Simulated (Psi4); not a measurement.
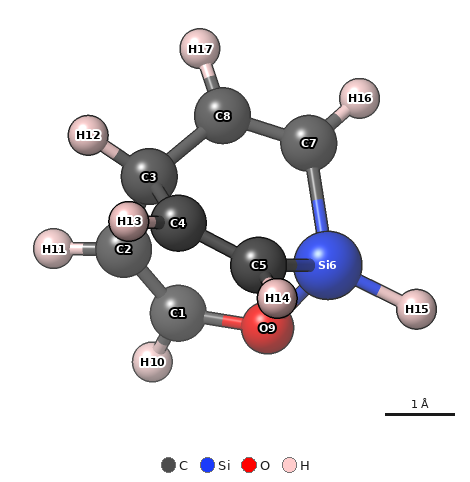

**Figure 1.** The structure (ball-and-stick view, seen at a tilt; atoms are numbered from 1 in the order of the input). Bond lengths as drawn: C–C 1.33 to 1.52 Å, C–H 1.08 to 1.09 Å, C–O 1.35 Å, C–Si 1.88 Å, H–Si 1.45 Å and O–Si 1.65 Å.

## Single-point calculation, with input and output: C₇H₈OSi (charge +1) (part 1 of 2)

- system: C₇H₈OSi, charge +1, multiplicity 2
- method: PBE/def2-TZVP, UKS (Psi4 1.11)

The geometry is that of the parent species in another charge or spin state. The geometry comes from this level: GFN2-xTB.

The input (input.dat)
```
memory 3300 MB

molecule m {
  1 2
  C     -0.712480    -1.787710     0.000000
  C     -1.463190    -0.692980     0.000000
  C     -0.974110     0.746540     0.000000
  C     -0.182880     0.993460     1.262520
  C      1.043590     0.513140     1.431360
  Si     1.636060    -0.553320     0.000000
  C      1.043590     0.513140    -1.431360
  C     -0.182880     0.993460    -1.262520
  O      0.632490    -1.869280     0.000000
  H     -1.174010    -2.769640     0.000000
  H     -2.533590    -0.830010     0.000000
  H     -1.852770     1.397450     0.000000
  H     -0.688340     1.569390     2.028920
  H      1.581610     0.700160     2.348370
  H      2.933610    -1.193370     0.000000
  H      1.581610     0.700160    -2.348370
  H     -0.688340     1.569390    -2.028920
  units angstrom
  symmetry c1
}

set {
  basis                def2-TZVP
  reference            uks
  puream               true
  scf_type             df
  dft_radial_points    99
  dft_spherical_points 590
  maxiter              100
}

energy('pbe')
```

Run on 1 thread of Intel Xeon @ 2.50GHz (Skylake/Cascade Lake), 176 GiB of memory available, shared host.

Run as:
```bash
psi4 -n 1 input.dat output.dat
```

Output
```
Psi4 1.11 release

   => Loading Basis Set <=

    Name: DEF2-TZVP
    Role: ORBITAL
    Keyword: BASIS

         ---------------------------------------------------------
                                   SCF
                              UKS Reference
                        1 Threads,   3147 MiB Core
         ---------------------------------------------------------

  ==> Geometry <==

    Molecular point group: c1
    Full point group: Cs

    Geometry (in Angstrom), charge = 1, multiplicity = 2:

       Center              X                  Y                   Z               Mass
    ------------   -----------------  -----------------  -----------------  -----------------
         C           -0.991096494705    -1.575424871827    -0.000000000000    12.000000000000
         C           -1.741806494705    -0.480694871827    -0.000000000000    12.000000000000
         C           -1.252726494705     0.958825128173    -0.000000000000    12.000000000000
         C           -0.461496494705     1.205745128173     1.262520000000    12.000000000000
         C            0.764973505295     0.725425128173     1.431360000000    12.000000000000
         SI           1.357443505295    -0.341034871827    -0.000000000000    27.976926534650
         C            0.764973505295     0.725425128173    -1.431360000000    12.000000000000
         C           -0.461496494705     1.205745128173    -1.262520000000    12.000000000000
         O            0.353873505295    -1.656994871827    -0.000000000000    15.994914619570
         H           -1.452626494705    -2.557354871827    -0.000000000000     1.007825032230
         H           -2.812206494705    -0.617724871827    -0.000000000000     1.007825032230
         H           -2.131386494705     1.609735128173    -0.000000000000     1.007825032230
         H           -0.966956494705     1.781675128173     2.028920000000     1.007825032230
         H            1.302993505295     0.912445128173     2.348370000000     1.007825032230
         H            2.654993505295    -0.981084871827    -0.000000000000     1.007825032230
         H            1.302993505295     0.912445128173    -2.348370000000     1.007825032230
         H           -0.966956494705     1.781675128173    -2.028920000000     1.007825032230

  Running in c1 symmetry.

  Rotational constants: A =      0.06538  B =      0.06030  C =      0.05207 [cm^-1]
  Rotational constants: A =   1959.96794  B =   1807.73369  C =   1561.07985 [MHz]
  Nuclear repulsion =  520.892739533464123

  Charge       = 1
  Multiplicity = 2
  Electrons    = 71
  Nalpha       = 36
  Nbeta        = 35

  ==> Algorithm <==

  SCF Algorithm Type is DF.
  DIIS enabled.
  MOM disabled.
  Fractional occupation disabled.
  Guess Type is SAD.
  Energy threshold   = 1.00e-06
  Density threshold  = 1.00e-06
  Integral threshold = 1.00e-12

  ==> Primary Basis <==

  Basis Set: DEF2-TZVP
    Blend: DEF2-TZVP
    Number of shells: 133
    Number of basis functions: 333
    Number of Cartesian functions: 378
    Spherical Harmonics?: true
    Max angular momentum: 3

  ==> DFT Potential <==

   => LibXC <=

    Version 7.1.2

   => Composite Functional: PBE <=

    PBE GGA Exchange-Correlation Functional

    Deriv               =              1
    GGA                 =           TRUE
    Meta                =          FALSE

    Exchange Hybrid     =          FALSE
    MP2 Hybrid          =          FALSE

   => Exchange Functionals <=

    1.0000     XC_GGA_X_PBE

   => Correlation Functionals <=

    1.0000     XC_GGA_C_PBE

   => LibXC Density Thresholds  <==

    XC_GGA_C_PBE:  1.00E-12
    XC_GGA_X_PBE:  1.00E-15

   => Molecular Quadrature <=

    Radial Scheme          =       TREUTLER
    Pruning Scheme         =           NONE
    Nuclear Scheme         =       TREUTLER

    Blocking Scheme        =         OCTREE
    BS radius alpha        =              1
    Pruning alpha          =              1
    Radial Points          =             99
    Spherical Points       =            590
    Total Points           =         915180
    Total Blocks           =           6206
    Max Points             =            256
    Max Functions          =            318
    Weights Tolerance      =       1.00E-15

   => Loading Basis Set <=

    Name: (DEF2-TZVP AUX)
    Role: JKFIT
    Keyword: DF_BASIS_SCF

  ==> Integral Setup <==

  DFHelper Memory: AOs need 0.733 GiB; user supplied 0.733 GiB.
  SCF_SUBTYPE=INCORE selected. In-core MEM_DF algorithm will be used.
  Using in-core AOs.

  ==> MemDFJK: Density-Fitted J/K Matrices <==

    J tasked:                   Yes
    K tasked:                    No
    wK tasked:                   No
    Memory [MiB]:               750
    Algorithm:                 Core
    Schwarz Cutoff:           1E-12
    Mask sparsity (%):       2.5178
    Fitting Condition:        1E-10

   => Auxiliary Basis Set <=

  Basis Set: (DEF2-TZVP AUX)
    Blend: DEF2-UNIVERSAL-JKFIT
    Number of shells: 286
    Number of basis functions: 874
    Number of Cartesian functions: 1031
    Spherical Harmonics?: true
    Max angular momentum: 4

  Cached 25.0% of DFT collocation blocks in 1.531 [GiB].

  Minimum eigenvalue in the overlap matrix is 7.2040116227E-05.
  Reciprocal condition number of the overlap matrix is 6.6657738363E-06.
    Using symmetric orthogonalization.

  ==> Pre-Iterations <==

  SCF Guess: Superposition of Atomic Densities via on-the-fly atomic UHF (no occupation information).

   -------------------------
    Irrep   Nso     Nmo
   -------------------------
     A        333     333
   -------------------------
    Total     333     333
   -------------------------

  ==> Iterations <==

                           Total Energy        Delta E     RMS |[F,P]|

   @DF-UKS iter SAD:  -635.50236731899781   -6.35502e+02   0.00000e+00
   @DF-UKS iter   1:  -634.72051579668835    7.81852e-01   3.73227e-03 ADIIS/DIIS
   @DF-UKS iter   2:  -632.77240141792799    1.94811e+00   6.39335e-03 ADIIS/DIIS
   @DF-UKS iter   3:  -635.28152554146186   -2.50912e+00   1.91608e-03 ADIIS/DIIS
   @DF-UKS iter   4:  -635.38066049875897   -9.91350e-02   1.46512e-03 ADIIS/DIIS
   @DF-UKS iter   5:  -635.49632072287159   -1.15660e-01   4.10861e-04 ADIIS/DIIS
   @DF-UKS iter   6:  -635.49735926188055   -1.03854e-03   3.65555e-04 ADIIS/DIIS
   @DF-UKS iter   7:  -635.50436284758212   -7.00359e-03   1.20916e-04 ADIIS/DIIS
   @DF-UKS iter   8:  -635.50505396189760   -6.91114e-04   7.01063e-05 DIIS
   @DF-UKS iter   9:  -635.50536056734632   -3.06605e-04   1.66218e-05 DIIS
   @DF-UKS iter  10:  -635.50537715794553   -1.65906e-05   5.85542e-06 DIIS
   @DF-UKS iter  11:  -635.50537875845009   -1.60050e-06   3.65455e-06 DIIS
   @DF-UKS iter  12:  -635.50537954469837   -7.86248e-07   9.06229e-07 DIIS
  Energy and wave function converged.

  ==> Post-Iterations <==

   Electrons on quadrature grid:
      Nalpha   =   35.9999993846 ; deviation = -6.154e-07
      Nbeta    =   34.9999992094 ; deviation = -7.906e-07
      Ntotal   =   70.9999985940 ; deviation = -1.406e-06

   @Spin Contamination Metric:   2.060736662E-03
   @S^2 Expected:                7.500000000E-01
   @S^2 Observed:                7.520607367E-01
   @S   Expected:                5.000000000E-01
   @S   Observed:                5.000000000E-01

    Orbital Energies [Eh]
    ---------------------

    Alpha Occupied:

       1A    -65.598993     2A    -18.992001     3A    -10.159799
       4A    -10.114178     5A    -10.098742     6A    -10.084385
       7A    -10.084378     8A    -10.062432     9A    -10.062432
      10A     -5.245796    11A     -3.658242    12A     -3.655331
      13A     -3.653402    14A     -1.176405    15A     -0.968480
      16A     -0.903792    17A     -0.871800    18A     -0.814059
      19A     -0.767259    20A     -0.699208    21A     -0.675363
      22A     -0.661469    23A     -0.649296    24A     -0.610586
      25A     -0.600406    26A     -0.573033    27A     -0.564684
      28A     -0.548123    29A     -0.543093    30A     -0.520146
      31A     -0.492352    32A     -0.470829    33A     -0.467908
      34A     -0.434478    35A     -0.421522    36A     -0.408803

    Alpha Virtual:

      37A     -0.254981    38A     -0.234925    39A     -0.201258
      40A     -0.160688    41A     -0.131024    42A     -0.127799
      43A     -0.115070    44A     -0.092639    45A     -0.088024
      46A     -0.086719    47A     -0.081319    48A     -0.056173
      49A     -0.040319    50A     -0.039161    51A     -0.034359
      52A     -0.022988    53A     -0.008046    54A     -0.004140
      55A      0.005508    56A      0.024899    57A      0.027498
      58A      0.036121    59A      0.045216    60A      0.055745
      61A      0.063036    62A      0.067659    63A      0.083070
      64A      0.085738    65A      0.089135    66A      0.103535
      67A      0.110866    68A      0.115211    69A      0.131725
      70A      0.141171    71A      0.144743    72A      0.167568
      73A      0.178240    74A      0.194206    75A      0.195678
      76A      0.199908    77A      0.207989    78A      0.225346
      79A      0.230251    80A      0.232824    81A      0.235996
      82A      0.247919    83A      0.253974    84A      0.256452
      85A      0.276536    86A      0.279607    87A      0.293665
      88A      0.302954    89A      0.303473    90A      0.310896
      91A      0.333019    92A      0.355458    93A      0.356756
      94A      0.358769    95A      0.362564    96A      0.398005
      97A      0.409078    98A      0.414716    99A      0.455178
     100A      0.457773   101A      0.478690   102A      0.490409
     103A      0.506974   104A      0.554654   105A      0.562815
     106A      0.569999   107A      0.584164   108A      0.603594
     109A      0.605344   110A      0.619603   111A      0.648157
     112A      0.654203   113A      0.675329   114A      0.679358
     115A      0.680162   116A      0.702149   117A      0.734577
     118A      0.738681   119A      0.757396   120A      0.779277
     121A      0.782047   122A      0.783834   123A      0.823946
     124A      0.838236   125A      0.860613   126A      0.861648
     127A      0.883377   128A      0.891340   129A      0.900252
     130A      0.905181   131A      0.936523   132A      0.945195
     133A      0.952298   134A      0.974294   135A      0.979674
     136A      1.012331   137A      1.020138   138A      1.048317
     139A      1.052021   140A      1.059173   141A      1.063636
     142A      1.072582   143A      1.094241   144A      1.098990
     145A      1.121160   146A      1.149530   147A      1.174393
     148A      1.199820   149A      1.210629   150A      1.225819
     151A      1.232216   152A      1.267642   153A      1.274339
     154A      1.289030   155A      1.297522   156A      1.306408
     157A      1.312444   158A      1.344293   159A      1.351579
     160A      1.380671   161A      1.400265   162A      1.408511
     163A      1.412261   164A      1.424166   165A      1.477231
     166A      1.482383   167A      1.507191   168A      1.525890
     169A      1.539341   170A      1.544347   171A      1.565947
     172A      1.590012   173A      1.621257   174A      1.626139
     175A      1.642851   176A      1.665503   177A      1.670949
     178A      1.676132   179A      1.676453   180A      1.742414
     181A      1.744726   182A      1.774807   183A      1.793930
     184A      1.806797   185A      1.834184   186A      1.839050
     187A      1.887305   188A      1.907428   189A      1.929074
     190A      1.942970   191A      1.964859   192A      2.000413
     193A      2.003675   194A      2.045679   195A      2.055468
     196A      2.065188   197A      2.073980   198A      2.137723
     199A      2.150580   200A      2.170958   201A      2.174191
     202A      2.229514   203A      2.246887   204A      2.249757
```

Run time: the Psi4 run behind this (17 atoms in its input) took 8.3 min of wall time on one thread of Intel Xeon Platinum 8259CL (Skylake/Cascade Lake). The machine was shared, so the time is rough.
